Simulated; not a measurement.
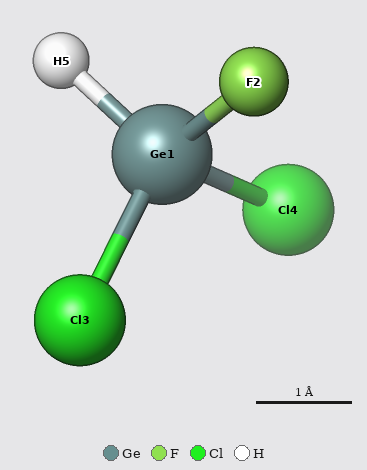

The structure as given in the input (ball-and-stick view, seen at a tilt; atoms are numbered from 1 in the order of the input). Sticks mark near contacts. Bond lengths as drawn: Cl–Ge 2.14 Å, F–Ge 1.73 Å and Ge–H 1.53 Å.

# Molecular dynamics, with input and output: GeHCl$_{2}$F (part 1 of 6)

- system: GeHCl$_{2}$F
- method: RKS B3LYP-D4/def2-SVP

It belongs to a series of runs on one base structure; here: dynamics from the start. Figures and captions count atoms from 1; the log counts them from 0 in places.

What the program printed:
```
Engine: dft, aarch64-unknown-linux-gnu
Functional definition: B3LYP
  parameter a0 = 0.2
  parameter ax = 0.72
  parameter ac = 0.81
  exchange = (1 - a0 - ax)*slater_x + ax*b88_x + a0*exact_x
  correlation = (1 - ac)*vwn_rpa_c + ac*lyp_c
866 factors; integrals over basis functions are off by at most 4.0e-4 eV
mean field evaluation 1: about -84282.2863 eV, gradient 3.9e1 eV
mean field evaluation 2: about -84276.3759 eV, gradient 7.4e1 eV
mean field evaluation 4: about -84284.6510 eV, gradient 2.4e0 eV
mean field evaluation 8: about -84284.6707 eV, gradient 6.3e-2 eV
mean field evaluation 16: about -84284.6707 eV, gradient 6.0e-6 eV
mean field -84284.67070279 eV, -3097.4045181259 hartree, gradient 6.0e-6 eV, S^2 0.000000; 0 other end points of the search recorded, 0 dependent functions left out
the calculation of the forces begins
reference -84284.67091064 eV, -3097.4045257643 hartree; 38, 38 occupied and 49, 49 virtual orbitals, 866 factors
md step     0: t =     0.00 fs  T =  1000.0 K  F+E_penalty+E_count = -84284.89754815 eV  E_kin = 0.387780 eV  conserved = -84284.50976815 eV  (26 SCF iters)
these checks for a lower state are left out or cut short: starts, cluster_reference, orbital_swaps, neighbouring_geometries, increment
866 factors; integrals over basis functions are off by at most 4.1e-4 eV
mean field -84284.66920337 eV, -3097.4044630230 hartree, gradient 9.7e-6 eV, S^2 0.000000; 0 other end points of the search recorded, 0 dependent functions left out
the calculation of the forces begins
reference -84284.66941098 eV, -3097.4044706528 hartree; 38, 38 occupied and 49, 49 virtual orbitals, 866 factors
md step     1: t =     0.50 fs  T =   996.6 K  F+E_penalty+E_count = -84284.89623291 eV  E_kin = 0.386474 eV  conserved = -84284.50975952 eV  (30 SCF iters, 3 dispersion substeps)
[... from here on the SCF iterations and repeated set-up lines of each step are left out, up to the last step ...]
md step     2: t =     1.00 fs  T =   987.2 K  F+E_penalty+E_count = -84284.89255658 eV  E_kin = 0.382815 eV  conserved = -84284.50974381 eV  (29 SCF iters, 3 dispersion substeps)
md step     3: t =     1.50 fs  T =   972.3 K  F+E_penalty+E_count = -84284.88674718 eV  E_kin = 0.377036 eV  conserved = -84284.50972208 eV  (30 SCF iters, 3 dispersion substeps)
md step     4: t =     2.00 fs  T =   952.8 K  F+E_penalty+E_count = -84284.87912597 eV  E_kin = 0.369462 eV  conserved = -84284.50969647 eV  (30 SCF iters, 3 dispersion substeps)
md step     5: t =     2.50 fs  T =   929.6 K  F+E_penalty+E_count = -84284.87007644 eV  E_kin = 0.360482 eV  conserved = -84284.50966947 eV  (30 SCF iters, 3 dispersion substeps)
md step     6: t =     3.00 fs  T =   903.9 K  F+E_penalty+E_count = -84284.86000554 eV  E_kin = 0.350510 eV  conserved = -84284.50964391 eV  (30 SCF iters, 3 dispersion substeps)
md step     7: t =     3.50 fs  T =   876.6 K  F+E_penalty+E_count = -84284.84930083 eV  E_kin = 0.339940 eV  conserved = -84284.50962233 eV  (23 SCF iters, 3 dispersion substeps)
md step     8: t =     4.00 fs  T =   848.7 K  F+E_penalty+E_count = -84284.83829088 eV  E_kin = 0.329108 eV  conserved = -84284.50960693 eV  (24 SCF iters, 3 dispersion substeps)
md step     9: t =     4.50 fs  T =   820.7 K  F+E_penalty+E_count = -84284.82721351 eV  E_kin = 0.318257 eV  conserved = -84284.50959865 eV  (24 SCF iters, 3 dispersion substeps)
md step    10: t =     5.00 fs  T =   793.0 K  F+E_penalty+E_count = -84284.81619907 eV  E_kin = 0.307527 eV  conserved = -84284.50959749 eV  (24 SCF iters, 3 dispersion substeps)
md step    11: t =     5.50 fs  T =   765.8 K  F+E_penalty+E_count = -84284.80526962 eV  E_kin = 0.296945 eV  conserved = -84284.50960266 eV  (23 SCF iters, 3 dispersion substeps)
md step    12: t =     6.00 fs  T =   738.7 K  F+E_penalty+E_count = -84284.79435348 eV  E_kin = 0.286449 eV  conserved = -84284.50961212 eV  (23 SCF iters, 3 dispersion substeps)
md step    13: t =     6.50 fs  T =   711.5 K  F+E_penalty+E_count = -84284.78331359 eV  E_kin = 0.275907 eV  conserved = -84284.50962344 eV  (24 SCF iters, 3 dispersion substeps)
md step    14: t =     7.00 fs  T =   683.8 K  F+E_penalty+E_count = -84284.77198287 eV  E_kin = 0.265157 eV  conserved = -84284.50963415 eV  (23 SCF iters, 3 dispersion substeps)
md step    15: t =     7.50 fs  T =   655.1 K  F+E_penalty+E_count = -84284.76020134 eV  E_kin = 0.254043 eV  conserved = -84284.50964214 eV  (24 SCF iters, 3 dispersion substeps)
md step    16: t =     8.00 fs  T =   625.2 K  F+E_penalty+E_count = -84284.74784835 eV  E_kin = 0.242447 eV  conserved = -84284.50964531 eV  (24 SCF iters, 3 dispersion substeps)
md step    17: t =     8.50 fs  T =   593.9 K  F+E_penalty+E_count = -84284.73486921 eV  E_kin = 0.230313 eV  conserved = -84284.50964364 eV  (24 SCF iters, 3 dispersion substeps)
md step    18: t =     9.00 fs  T =   561.3 K  F+E_penalty+E_count = -84284.72128675 eV  E_kin = 0.217659 eV  conserved = -84284.50963647 eV  (24 SCF iters, 3 dispersion substeps)
md step    19: t =     9.50 fs  T =   527.6 K  F+E_penalty+E_count = -84284.70720681 eV  E_kin = 0.204587 eV  conserved = -84284.50962429 eV  (24 SCF iters, 3 dispersion substeps)
md step    20: t =    10.00 fs  T =   493.2 K  F+E_penalty+E_count = -84284.69281175 eV  E_kin = 0.191271 eV  conserved = -84284.50960798 eV  (26 SCF iters, 3 dispersion substeps)
md step    21: t =    10.50 fs  T =   458.9 K  F+E_penalty+E_count = -84284.67834747 eV  E_kin = 0.177948 eV  conserved = -84284.50958865 eV  (24 SCF iters, 3 dispersion substeps)
md step    22: t =    11.00 fs  T =   425.2 K  F+E_penalty+E_count = -84284.66410599 eV  E_kin = 0.164901 eV  conserved = -84284.50956787 eV  (24 SCF iters, 3 dispersion substeps)
md step    23: t =    11.50 fs  T =   393.1 K  F+E_penalty+E_count = -84284.65040499 eV  E_kin = 0.152438 eV  conserved = -84284.50954674 eV  (23 SCF iters, 3 dispersion substeps)
md step    24: t =    12.00 fs  T =   363.3 K  F+E_penalty+E_count = -84284.63756863 eV  E_kin = 0.140876 eV  conserved = -84284.50952654 eV  (23 SCF iters, 3 dispersion substeps)
md step    25: t =    12.50 fs  T =   336.6 K  F+E_penalty+E_count = -84284.62590864 eV  E_kin = 0.130522 eV  conserved = -84284.50950836 eV  (22 SCF iters, 3 dispersion substeps)
md step    26: t =    13.00 fs  T =   313.7 K  F+E_penalty+E_count = -84284.61570819 eV  E_kin = 0.121660 eV  conserved = -84284.50949305 eV  (23 SCF iters, 3 dispersion substeps)
md step    27: t =    13.50 fs  T =   295.4 K  F+E_penalty+E_count = -84284.60720853 eV  E_kin = 0.114535 eV  conserved = -84284.50948129 eV  (24 SCF iters, 3 dispersion substeps)
md step    28: t =    14.00 fs  T =   282.0 K  F+E_penalty+E_count = -84284.60059844 eV  E_kin = 0.109348 eV  conserved = -84284.50947356 eV  (23 SCF iters, 3 dispersion substeps)
md step    29: t =    14.50 fs  T =   274.0 K  F+E_penalty+E_count = -84284.59600647 eV  E_kin = 0.106245 eV  conserved = -84284.50947019 eV  (21 SCF iters, 3 dispersion substeps)
md step    30: t =    15.00 fs  T =   271.6 K  F+E_penalty+E_count = -84284.59349581 eV  E_kin = 0.105317 eV  conserved = -84284.50947130 eV  (20 SCF iters, 3 dispersion substeps)
md step    31: t =    15.50 fs  T =   274.9 K  F+E_penalty+E_count = -84284.59306153 eV  E_kin = 0.106593 eV  conserved = -84284.50947681 eV  (23 SCF iters, 3 dispersion substeps)
md step    32: t =    16.00 fs  T =   283.8 K  F+E_penalty+E_count = -84284.59463006 eV  E_kin = 0.110040 eV  conserved = -84284.50948643 eV  (24 SCF iters, 3 dispersion substeps)
md step    33: t =    16.50 fs  T =   298.0 K  F+E_penalty+E_count = -84284.59806148 eV  E_kin = 0.115567 eV  conserved = -84284.50949999 eV  (23 SCF iters, 3 dispersion substeps)
md step    34: t =    17.00 fs  T =   317.3 K  F+E_penalty+E_count = -84284.60315349 eV  E_kin = 0.123025 eV  conserved = -84284.50951687 eV  (24 SCF iters, 3 dispersion substeps)
md step    35: t =    17.50 fs  T =   341.0 K  F+E_penalty+E_count = -84284.60964903 eV  E_kin = 0.132214 eV  conserved = -84284.50953629 eV  (23 SCF iters, 3 dispersion substeps)
md step    36: t =    18.00 fs  T =   368.5 K  F+E_penalty+E_count = -84284.61724675 eV  E_kin = 0.142890 eV  conserved = -84284.50955727 eV  (24 SCF iters, 3 dispersion substeps)
md step    37: t =    18.50 fs  T =   399.1 K  F+E_penalty+E_count = -84284.62561489 eV  E_kin = 0.154780 eV  conserved = -84284.50957840 eV  (24 SCF iters, 3 dispersion substeps)
md step    38: t =    19.00 fs  T =   432.2 K  F+E_penalty+E_count = -84284.63441005 eV  E_kin = 0.167593 eV  conserved = -84284.50959861 eV  (25 SCF iters, 3 dispersion substeps)
md step    39: t =    19.50 fs  T =   466.9 K  F+E_penalty+E_count = -84284.64329753 eV  E_kin = 0.181044 eV  conserved = -84284.50961608 eV  (24 SCF iters, 3 dispersion substeps)
md step    40: t =    20.00 fs  T =   502.5 K  F+E_penalty+E_count = -84284.65197659 eV  E_kin = 0.194875 eV  conserved = -84284.50962905 eV  (25 SCF iters, 3 dispersion substeps)
md step    41: t =    20.50 fs  T =   538.7 K  F+E_penalty+E_count = -84284.66020643 eV  E_kin = 0.208879 eV  conserved = -84284.50963603 eV  (24 SCF iters, 3 dispersion substeps)
md step    42: t =    21.00 fs  T =   574.9 K  F+E_penalty+E_count = -84284.66783077 eV  E_kin = 0.222927 eV  conserved = -84284.50963584 eV  (24 SCF iters, 3 dispersion substeps)
md step    43: t =    21.50 fs  T =   611.1 K  F+E_penalty+E_count = -84284.67479826 eV  E_kin = 0.236987 eV  conserved = -84284.50962790 eV  (27 SCF iters, 3 dispersion substeps)
md step    44: t =    22.00 fs  T =   647.6 K  F+E_penalty+E_count = -84284.68117376 eV  E_kin = 0.251142 eV  conserved = -84284.50961240 eV  (24 SCF iters, 3 dispersion substeps)
md step    45: t =    22.50 fs  T =   684.9 K  F+E_penalty+E_count = -84284.68713716 eV  E_kin = 0.265588 eV  conserved = -84284.50959069 eV  (24 SCF iters, 3 dispersion substeps)
md step    46: t =    23.00 fs  T =   723.7 K  F+E_penalty+E_count = -84284.69296535 eV  E_kin = 0.280617 eV  conserved = -84284.50956533 eV  (23 SCF iters, 3 dispersion substeps)
md step    47: t =    23.50 fs  T =   764.8 K  F+E_penalty+E_count = -84284.69899668 eV  E_kin = 0.296592 eV  conserved = -84284.50954027 eV  (24 SCF iters, 3 dispersion substeps)
md step    48: t =    24.00 fs  T =   809.4 K  F+E_penalty+E_count = -84284.70557722 eV  E_kin = 0.313887 eV  conserved = -84284.50951880 eV  (24 SCF iters, 3 dispersion substeps)
md step    49: t =    24.50 fs  T =   858.3 K  F+E_penalty+E_count = -84284.71300043 eV  E_kin = 0.332829 eV  conserved = -84284.50950545 eV  (24 SCF iters, 3 dispersion substeps)
md step    50: t =    25.00 fs  T =   911.9 K  F+E_penalty+E_count = -84284.72144073 eV  E_kin = 0.353631 eV  conserved = -84284.50950307 eV  (24 SCF iters, 3 dispersion substeps)
md step    51: t =    25.50 fs  T =   970.5 K  F+E_penalty+E_count = -84284.73090115 eV  E_kin = 0.376326 eV  conserved = -84284.50951450 eV  (31 SCF iters, 3 dispersion substeps)
md step    52: t =    26.00 fs  T =  1033.4 K  F+E_penalty+E_count = -84284.74117710 eV  E_kin = 0.400730 eV  conserved = -84284.50953957 eV  (31 SCF iters, 3 dispersion substeps)
md step    53: t =    26.50 fs  T =  1099.7 K  F+E_penalty+E_count = -84284.75185201 eV  E_kin = 0.426424 eV  conserved = -84284.50957515 eV  (31 SCF iters, 3 dispersion substeps)
md step    54: t =    27.00 fs  T =  1167.6 K  F+E_penalty+E_count = -84284.76232654 eV  E_kin = 0.452771 eV  conserved = -84284.50961723 eV  (30 SCF iters, 3 dispersion substeps)
md step    55: t =    27.50 fs  T =  1235.2 K  F+E_penalty+E_count = -84284.77187475 eV  E_kin = 0.478968 eV  conserved = -84284.50966158 eV  (30 SCF iters, 3 dispersion substeps)
md step    56: t =    28.00 fs  T =  1300.0 K  F+E_penalty+E_count = -84284.77972286 eV  E_kin = 0.504119 eV  conserved = -84284.50970741 eV  (30 SCF iters, 3 dispersion substeps)
md step    57: t =    28.50 fs  T =  1359.8 K  F+E_penalty+E_count = -84284.78511368 eV  E_kin = 0.527315 eV  conserved = -84284.50973980 eV  (29 SCF iters, 3 dispersion substeps)
md step    58: t =    29.00 fs  T =  1412.5 K  F+E_penalty+E_count = -84284.78741383 eV  E_kin = 0.547724 eV  conserved = -84284.50976025 eV  (29 SCF iters, 3 dispersion substeps)
md step    59: t =    29.50 fs  T =  1456.1 K  F+E_penalty+E_count = -84284.78615479 eV  E_kin = 0.564663 eV  conserved = -84284.50976692 eV  (29 SCF iters, 3 dispersion substeps)
md step    60: t =    30.00 fs  T =  1489.6 K  F+E_penalty+E_count = -84284.78107584 eV  E_kin = 0.577645 eV  conserved = -84284.50975941 eV  (29 SCF iters, 3 dispersion substeps)
md step    61: t =    30.50 fs  T =  1512.2 K  F+E_penalty+E_count = -84284.77213797 eV  E_kin = 0.586413 eV  conserved = -84284.50973891 eV  (29 SCF iters, 3 dispersion substeps)
md step    62: t =    31.00 fs  T =  1523.9 K  F+E_penalty+E_count = -84284.75951389 eV  E_kin = 0.590943 eV  conserved = -84284.50970753 eV  (28 SCF iters, 3 dispersion substeps)
md step    63: t =    31.50 fs  T =  1525.2 K  F+E_penalty+E_count = -84284.74356032 eV  E_kin = 0.591423 eV  conserved = -84284.50966769 eV  (27 SCF iters, 3 dispersion substeps)
md step    64: t =    32.00 fs  T =  1516.9 K  F+E_penalty+E_count = -84284.72477996 eV  E_kin = 0.588221 eV  conserved = -84284.50962306 eV  (29 SCF iters, 3 dispersion substeps)
md step    65: t =    32.50 fs  T =  1500.5 K  F+E_penalty+E_count = -84284.70377690 eV  E_kin = 0.581848 eV  conserved = -84284.50957796 eV  (30 SCF iters, 3 dispersion substeps)
md step    66: t =    33.00 fs  T =  1477.4 K  F+E_penalty+E_count = -84284.68120707 eV  E_kin = 0.572907 eV  conserved = -84284.50953156 eV  (29 SCF iters, 3 dispersion substeps)
md step    67: t =    33.50 fs  T =  1449.4 K  F+E_penalty+E_count = -84284.65774688 eV  E_kin = 0.562055 eV  conserved = -84284.50948737 eV  (30 SCF iters, 3 dispersion substeps)
md step    68: t =    34.00 fs  T =  1418.2 K  F+E_penalty+E_count = -84284.63405227 eV  E_kin = 0.549957 eV  conserved = -84284.50944742 eV  (30 SCF iters, 3 dispersion substeps)
md step    69: t =    34.50 fs  T =  1385.5 K  F+E_penalty+E_count = -84284.61073042 eV  E_kin = 0.537254 eV  conserved = -84284.50941225 eV  (29 SCF iters, 3 dispersion substeps)
md step    70: t =    35.00 fs  T =  1352.7 K  F+E_penalty+E_count = -84284.58831969 eV  E_kin = 0.524537 eV  conserved = -84284.50938313 eV  (25 SCF iters, 3 dispersion substeps)
md step    71: t =    35.50 fs  T =  1321.2 K  F+E_penalty+E_count = -84284.56727101 eV  E_kin = 0.512319 eV  conserved = -84284.50936052 eV  (24 SCF iters, 3 dispersion substeps)
md step    72: t =    36.00 fs  T =  1292.0 K  F+E_penalty+E_count = -84284.54793619 eV  E_kin = 0.501021 eV  conserved = -84284.50934469 eV  (25 SCF iters, 3 dispersion substeps)
md step    73: t =    36.50 fs  T =  1266.1 K  F+E_penalty+E_count = -84284.53055957 eV  E_kin = 0.490958 eV  conserved = -84284.50933606 eV  (25 SCF iters, 3 dispersion substeps)
md step    74: t =    37.00 fs  T =  1243.8 K  F+E_penalty+E_count = -84284.51527155 eV  E_kin = 0.482329 eV  conserved = -84284.50933441 eV  (25 SCF iters, 3 dispersion substeps)
md step    75: t =    37.50 fs  T =  1225.5 K  F+E_penalty+E_count = -84284.50208630 eV  E_kin = 0.475211 eV  conserved = -84284.50933970 eV  (25 SCF iters, 3 dispersion substeps)
md step    76: t =    38.00 fs  T =  1210.9 K  F+E_penalty+E_count = -84284.49090088 eV  E_kin = 0.469560 eV  conserved = -84284.50935220 eV  (24 SCF iters, 3 dispersion substeps)
md step    77: t =    38.50 fs  T =  1199.7 K  F+E_penalty+E_count = -84284.48149605 eV  E_kin = 0.465205 eV  conserved = -84284.50937194 eV  (25 SCF iters, 3 dispersion substeps)
md step    78: t =    39.00 fs  T =  1191.0 K  F+E_penalty+E_count = -84284.47353867 eV  E_kin = 0.461857 eV  conserved = -84284.50939772 eV  (25 SCF iters, 3 dispersion substeps)
md step    79: t =    39.50 fs  T =  1183.9 K  F+E_penalty+E_count = -84284.46659037 eV  E_kin = 0.459112 eV  conserved = -84284.50942920 eV  (30 SCF iters, 3 dispersion substeps)
md step    80: t =    40.00 fs  T =  1177.1 K  F+E_penalty+E_count = -84284.46011727 eV  E_kin = 0.456465 eV  conserved = -84284.50946596 eV  (30 SCF iters, 3 dispersion substeps)
md step    81: t =    40.50 fs  T =  1169.0 K  F+E_penalty+E_count = -84284.45350483 eV  E_kin = 0.453326 eV  conserved = -84284.50950641 eV  (30 SCF iters, 3 dispersion substeps)
md step    82: t =    41.00 fs  T =  1158.0 K  F+E_penalty+E_count = -84284.44608001 eV  E_kin = 0.449045 eV  conserved = -84284.50954706 eV  (30 SCF iters, 3 dispersion substeps)
md step    83: t =    41.50 fs  T =  1142.3 K  F+E_penalty+E_count = -84284.43714992 eV  E_kin = 0.442947 eV  conserved = -84284.50958852 eV  (28 SCF iters, 3 dispersion substeps)
md step    84: t =    42.00 fs  T =  1120.2 K  F+E_penalty+E_count = -84284.42603543 eV  E_kin = 0.434375 eV  conserved = -84284.50962570 eV  (30 SCF iters, 3 dispersion substeps)
md step    85: t =    42.50 fs  T =  1090.2 K  F+E_penalty+E_count = -84284.41213165 eV  E_kin = 0.422748 eV  conserved = -84284.50965464 eV  (30 SCF iters, 3 dispersion substeps)
md step    86: t =    43.00 fs  T =  1051.2 K  F+E_penalty+E_count = -84284.39497077 eV  E_kin = 0.407625 eV  conserved = -84284.50967128 eV  (30 SCF iters, 3 dispersion substeps)
md step    87: t =    43.50 fs  T =  1002.6 K  F+E_penalty+E_count = -84284.37429074 eV  E_kin = 0.388773 eV  conserved = -84284.50967094 eV  (27 SCF iters, 3 dispersion substeps)
md step    88: t =    44.00 fs  T =   944.4 K  F+E_penalty+E_count = -84284.35010417 eV  E_kin = 0.366236 eV  conserved = -84284.50965015 eV  (28 SCF iters, 3 dispersion substeps)
md step    89: t =    44.50 fs  T =   877.8 K  F+E_penalty+E_count = -84284.32275265 eV  E_kin = 0.340386 eV  conserved = -84284.50960675 eV  (28 SCF iters, 3 dispersion substeps)
md step    90: t =    45.00 fs  T =   804.5 K  F+E_penalty+E_count = -84284.29293608 eV  E_kin = 0.311952 eV  conserved = -84284.50954172 eV  (28 SCF iters, 3 dispersion substeps)
md step    91: t =    45.50 fs  T =   727.2 K  F+E_penalty+E_count = -84284.26169943 eV  E_kin = 0.282000 eV  conserved = -84284.50945801 eV  (28 SCF iters, 3 dispersion substeps)
md step    92: t =    46.00 fs  T =   649.5 K  F+E_penalty+E_count = -84284.23037372 eV  E_kin = 0.251877 eV  conserved = -84284.50936356 eV  (28 SCF iters, 3 dispersion substeps)
md step    93: t =    46.50 fs  T =   575.3 K  F+E_penalty+E_count = -84284.20045845 eV  E_kin = 0.223090 eV  conserved = -84284.50926797 eV  (28 SCF iters, 3 dispersion substeps)
md step    94: t =    47.00 fs  T =   508.4 K  F+E_penalty+E_count = -84284.17346426 eV  E_kin = 0.197154 eV  conserved = -84284.50918334 eV  (25 SCF iters, 3 dispersion substeps)
md step    95: t =    47.50 fs  T =   452.3 K  F+E_penalty+E_count = -84284.15072856 eV  E_kin = 0.175410 eV  conserved = -84284.50912104 eV  (25 SCF iters, 3 dispersion substeps)
md step    96: t =    48.00 fs  T =   409.7 K  F+E_penalty+E_count = -84284.13324003 eV  E_kin = 0.158856 eV  conserved = -84284.50908966 eV  (24 SCF iters, 3 dispersion substeps)
```

Time and hardware: the B3LYP-D4/def2-SVP dynamics run behind this (5 atoms in its input) took 8.7 min (wall time) on 2 threads of Arm Neoverse V1, with a peak memory of 0.19 GiB. Command: `dft run input.yaml --threads 2 --pin off --max-ram 3072MiB --backend cpu --events-out ev --progress --plain --runs-dir out`. The host was shared with other jobs. The program was a development build.
